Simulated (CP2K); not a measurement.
# PM3 run of MgBr2 (SMILES [Br][Mg][Br])

What is the energy difference between two shapes of MgBr2 at PM3? 

The results are computed with CP2K 2026.2.

3 further runs of the same task are left out: 1 that didn't finish, 2 set aside as unsound or not needed.

### Step 1. The molecule

MgBr2: 3 atoms, total charge 0, spin state singlet. As SMILES, `[Br][Mg][Br]`. The shape comes from GFN2-xTB, which is rough for such elements, and wasn't checked as a minimum.

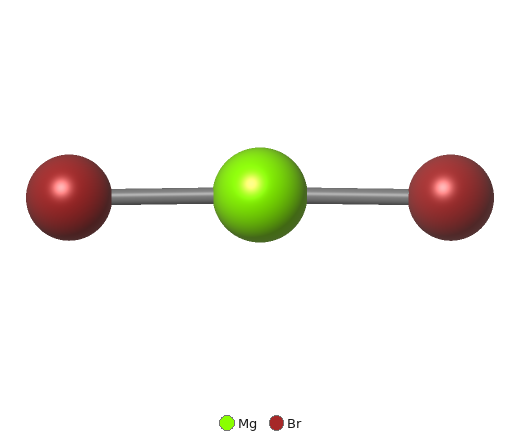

The structure, seen from a chosen angle (magnesium green, bromine red).

### Step 2. The energy at PM3

Contents of molecule.inp:

```
&GLOBAL
   PROJECT_NAME molecule
   RUN_TYPE ENERGY
   PRINT_LEVEL MEDIUM
&END

&FORCE_EVAL
   METHOD QUICKSTEP
   &DFT
      CHARGE 0
      MULTIPLICITY 1
      &QS
         METHOD PM3
         EPS_DEFAULT 1.0E-10
         &SE
            &COULOMB
               CUTOFF [angstrom] 50
               RC_RANGE [angstrom] 0
            &END
            &EXCHANGE
               CUTOFF [angstrom] 50
               RC_RANGE [angstrom] 0
            &END
         &END
      &END
      &POISSON
         PERIODIC NONE
         POISSON_SOLVER ANALYTIC
      &END
      &SCF
         SCF_GUESS ATOMIC
         EPS_SCF 1.0E-07
         MAX_SCF 30
         &OT ON
            MINIMIZER CG
            PRECONDITIONER FULL_ALL
         &END
         &OUTER_SCF
            EPS_SCF 1.0E-07
            MAX_SCF 8
         &END
      &END
      &PRINT
         &MOMENTS
            PERIODIC F
            REFERENCE COM
            MAX_MOMENT 1
         &END
         &MO_CUBES
            NLUMO 5
            NHOMO -1
            WRITE_CUBE F
         &END
         &HIRSHFELD OFF
         &END
      &END
   &END
   &SUBSYS
      &CELL
         ABC [angstrom] 10 10 14.7
         PERIODIC NONE
      &END
      &COORD
         Mg     4.977485     4.983695     7.349100
         Br     4.988975     4.979475     9.705540
         Br     5.022515     5.020525     4.994460
      &END
   &END
&END
```

Run with:

```bash
OMP_NUM_THREADS=1 cp2k.psmp -i molecule.inp > molecule.out 2>&1
```

Log:

```text
CP2K| version string:                                       CP2K version 2026.2
[...]
 GLOBAL| Method name                                                        CP2K
[...]
 GLOBAL| Run type                                                         ENERGY
[...]
                             - Atoms:                                          3
[...]
                             - Spherical basis functions:                     12
[...]
 Number of electrons:                                                         16
[...]
     1 OT CG       0.15E+00    0.0     0.20951684       -26.1704032266 -2.62E+01
[...]
     1 OT CG       0.15E+00    0.0     0.00000004       -26.9628702226 -1.46E-13
  *** SCF run converged in     1 steps ***
  Core-core repulsion energy [eV]:                            292.74136375122436
  Core Hamiltonian energy [eV]:                             -1291.55679287079238
  Two-electron integral energy [eV]:                          530.23683523449120
  Electronic energy [eV]:                                   -1026.43837525354684
  Total energy [eV]:                                         -733.69701150232243
  Atomic reference energy [eV]:                               731.46972563910811
  Heat of formation [kcal/mol]:                               -51.36243625340271
[...]
 SE_DIPOLE| Moment [Debye]          0.17080040       0.09854312       0.00597094
 SE_DIPOLE| Derivative [a.u.]       0.00000000       0.00000000       0.00000000
 *** WARNING in qs_scf_post_se.F:140 :: Printing of MO cube files not ***
 *** implemented for Semi-Empirical method.                           ***
 ENERGY| Total FORCE_EVAL ( QS ) energy [hartree]            -26.962870222623604
[...]
```

Wall time 0.77 s (1 thread of Arm Neoverse N1, shared host); peak memory 0.14 GiB.

### Step 3. The distorted shape

Contents of molecule.inp:

```
&GLOBAL
  PROJECT_NAME molecule
  RUN_TYPE ENERGY
  PRINT_LEVEL MEDIUM
&END GLOBAL

&FORCE_EVAL
  METHOD QUICKSTEP
  &DFT
    &QS
      METHOD PM3
      EPS_DEFAULT 1.0E-10
      &SE
        &COULOMB
          CUTOFF [angstrom] 50
          RC_RANGE [angstrom] 0
        &END COULOMB
        &EXCHANGE
          CUTOFF [angstrom] 50
          RC_RANGE [angstrom] 0
        &END EXCHANGE
      &END SE
    &END QS
    &POISSON
      PERIODIC NONE
      POISSON_SOLVER ANALYTIC
    &END POISSON
    &SCF
      SCF_GUESS ATOMIC
      EPS_SCF 1.0E-07
      MAX_SCF 30
      &OT
        MINIMIZER CG
        PRECONDITIONER FULL_ALL
      &END OT
      &OUTER_SCF
        EPS_SCF 1.0E-07
        MAX_SCF 8
      &END OUTER_SCF
    &END SCF
    &PRINT
      &MOMENTS
        PERIODIC F
        REFERENCE COM
        MAX_MOMENT 1
      &END MOMENTS
      &MO_CUBES
        NLUMO 5
        NHOMO -1
        WRITE_CUBE F
      &END MO_CUBES
      &HIRSHFELD OFF
      &END HIRSHFELD
    &END PRINT
  &END DFT
  &SUBSYS
    &CELL
      ABC 10.1 10.1 14.6
      PERIODIC NONE
    &END CELL
    &COORD
      Mg     4.992248     5.017828     7.076776
      Br     5.101502     5.050104     9.612504
      Br     5.107752     5.082172     4.987496
    &END COORD
  &END SUBSYS
&END FORCE_EVAL
```

Run with:

```bash
OMP_NUM_THREADS=1 cp2k.psmp -i molecule.inp -o molecule.out
```

Log:

```text
CP2K| version string:                                       CP2K version 2026.2
[...]
 GLOBAL| Method name                                                        CP2K
[...]
 GLOBAL| Run type                                                         ENERGY
[...]
                             - Atoms:                                          3
[...]
                             - Spherical basis functions:                     12
[...]
 Number of electrons:                                                         16
[...]
     1 OT CG       0.15E+00    0.0     0.21136335       -26.1265064291 -2.61E+01
[...]
    26 OT CG       0.36E+00    0.0     0.00000010       -26.9489729085 -2.45E-13
  *** SCF run converged in    26 steps ***
  Core-core repulsion energy [eV]:                            298.64550129785096
  Core Hamiltonian energy [eV]:                             -1289.96973183657747
  Two-electron integral energy [eV]:                          516.01076837198616
  Electronic energy [eV]:                                   -1031.96434765058439
  Total energy [eV]:                                         -733.31884635273354
  Atomic reference energy [eV]:                               731.46972563910811
  Heat of formation [kcal/mol]:                               -42.64174004201188
[...]
 SE_DIPOLE| Moment [Debye]          0.67625108       0.28907412       1.60147611
 SE_DIPOLE| Derivative [a.u.]       0.00000000       0.00000000       0.00000000
 *** WARNING in qs_scf_post_se.F:140 :: Printing of MO cube files not ***
 *** implemented for Semi-Empirical method.                           ***
 ENERGY| Total FORCE_EVAL ( QS ) energy [hartree]            -26.948972908485434
[...]
```

It took 0.7 s on 1 thread of Arm Neoverse N1, shared host; peak memory 0.14 GiB.

### Step 4. Summary of results

Level: PM3.

| quantity | value |
| --- | --- |
| first shape: total energy | -26.96287 Eh |
| first shape: dipole moment | 0.20 D |
| first shape: heat of formation | -51.4 kcal/mol |
| distorted shape: total energy | -26.94897 Eh |
| distorted shape: dipole moment | 1.76 D |
| distorted shape: heat of formation | -42.6 kcal/mol |
| energy change with the atoms displaced | 0.378 eV |

In words: With the atoms displaced the energy rises by 0.38 eV (36.5 kJ/mol).
